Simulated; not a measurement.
This input was run:

```
crystal:
  lattice:
    - [4.0799977573, 0.0, 0.0]
    - [0.0, 4.0799977573, 0.0]
    - [0.0, 0.0, 4.0799977573]
  atoms:
    - { symbol: Gd, position: [0.0, 0.0, 0.0], spin: 7.7, spin_axis: [1.0, 1.0, 1.0] }
    - { symbol: Pd, position: [0.0, 0.5, 0.5] }
    - { symbol: Pd, position: [0.5, 0.5, 0.0] }
    - { symbol: Pd, position: [0.5, 0.0, 0.5] }
basis:
  ecutwfc: 420
  ecutrho_ratio: 4
kpoints:
  mp_grid: { grid: [8, 8, 8] }
hamiltonian:
  xc: pbe
  hubbard: { sites: [{ species: Gd, l: f, u_eff: 5.0 }] }
scf:
  occupations: { method: gaussian, width: 0.05 }
  lower_state_search: "off"
  convergence: { dr2_threshold: 1.0e-09 }
output:
  forces: true
  stress: true
  eigenvalues: true
  populations: true
  hubbard: { sites: [{ species: Gd, l: f }] }
magnetization:
  noncollinear: true
  spin_orbit: true
checkpoint:
  read: start.run
  write: ck
  compress: false
  write_wavefunctions: false
  write_every: 100000
```

Run as:
```bash
dft run input.yaml --threads 4 --pin off --max-ram 9216MiB --backend cpu --events-out ev --progress --plain --runs-dir out
```

How will the Gd f shell be filled?

Counting eigenvalues over 0.6 as filled, Gd has 7 filled f states (f⁷); the eigenvalues sum to 7.0.

The run is magnetic, with a net spin moment of 6.9 μB a cell, so time reversal doesn't pair the spinor levels. The cell is at 7 GPa in this functional. Open shells can settle in several states, and this one need not be the lowest.

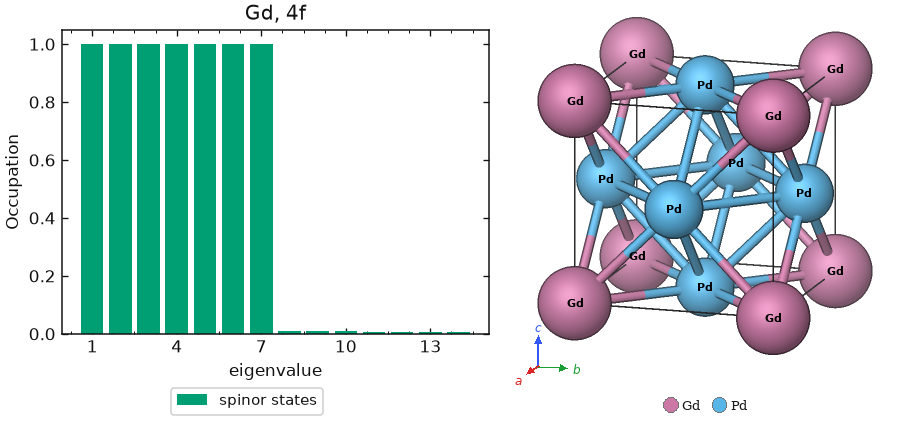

Eigenvalues of the local occupation matrix of the f shell (Löwdin-orthogonalised atomic projectors). The structure is drawn too.

Cost: the PBE+U single point with spin-orbit coupling behind this (4 atoms in its input) took 75 s of wall time on 4 threads of Intel Xeon Platinum 8259CL (Skylake/Cascade Lake), with a peak memory of 1.6 GiB. The host was shared with other jobs. The program was a development build.
